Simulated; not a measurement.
## SnS2/HfS2: short-period superlattices: band edges of the superlattice, atomic layers of each crystal 6×6

PBE DFT, plane waves, PAW files.

Another period, with its own band edges.

File input.yaml:

```yaml
crystal:
  lattice:
    - [3.655, 0.0, 0.0]
    - [-1.8275, 3.1653228508, 0.0]
    - [0.0, 0.0, 23.1201181372]
  atoms:
    - { symbol: S, position: [0.3333333333, 0.6666666667, 0.0] }
    - { symbol: Sn, position: [0.0, 0.0, 0.0641593004] }
    - { symbol: S, position: [0.6666666667, 0.3333333333, 0.1283186007] }
    - { symbol: S, position: [0.3333333333, 0.6666666667, 0.2521551352] }
    - { symbol: Sn, position: [0.0, 0.0, 0.3163144356] }
    - { symbol: S, position: [0.6666666667, 0.3333333333, 0.380473736] }
    - { symbol: S, position: [0.3333333333, 0.6666666667, 0.5043119415] }
    - { symbol: Hf, position: [0.0, 0.0, 0.5663144356] }
    - { symbol: S, position: [0.6666666667, 0.3333333333, 0.6283169297] }
    - { symbol: S, position: [0.3333333333, 0.6666666667, 0.7521568063] }
    - { symbol: Hf, position: [0.0, 0.0, 0.8141593004] }
    - { symbol: S, position: [0.6666666667, 0.3333333333, 0.8761617944] }
kpoints:
  mp_grid: { grid: [8, 8, 2] }
  band_path: { path: [VBM, CBM], npoints: 24 }
scf:
  occupations: { method: fixed }
  max_iter: 120
hamiltonian:
  xc: pbe
output:
  eigenvalues: true
  write_potential: true
  write_density: true
  volumetric_format: npy
```

Launch:

```
$ dft run input.yaml --threads 4 --pin off --max-ram 8192MiB --backend cpu --events-out ev --progress --plain --runs-dir out
```

**Question.** What does this run give for the electronic bands?

The 128 valence electrons fill 64 bands exactly, which allows a gap.

Numbers from this step:

```yaml
gap_on_the_k_mesh: 0.9959 eV
gap_on_path: 0.9799 eV, by band count; negative where bands overlap
edge_places_on_path: 0, 1.006 1/A along the path
```

The electronic bands at the labelled points (eV, zero at the Fermi level (highest filled level under fixed occupations); v1 is the highest filled band, c1 the lowest empty one):

```
point     v4     v3     v2     v1    c1    c2    c3    c4
  VBM  -0.50  -0.44  -0.37   0.02  1.96  2.00  2.05  2.07
  CBM  -0.98  -0.91  -0.84  -0.64  1.00  1.08  1.28  1.40
```

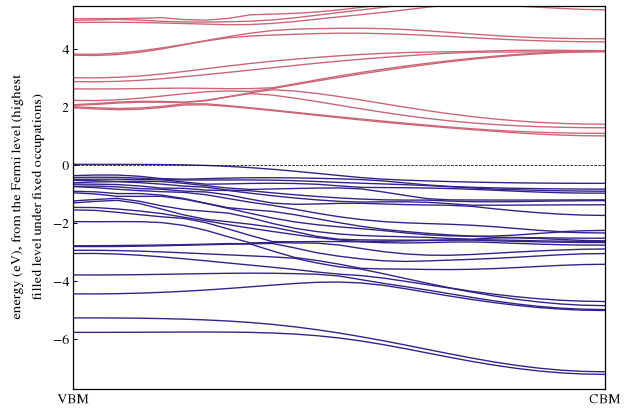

Electronic bands along the path; lines of filled and empty bands in two colours.

Measured cost: 40 s on 4 threads of Arm Neoverse V1, shared host (SCF and bands, PBE, HfSnS4, 12 atoms, k-mesh 8×8×2, cutoff 420 eV).

[Logs are printed without paths, hosts, clocks, repeated set-up lines and the standing remarks that a program may print on its own settings, such as how far it seeks lower states.]

[Hosts, paths, dates, database ids (printed as entryN), source tags and the programs' standing remarks are cut or masked in the printed files.]
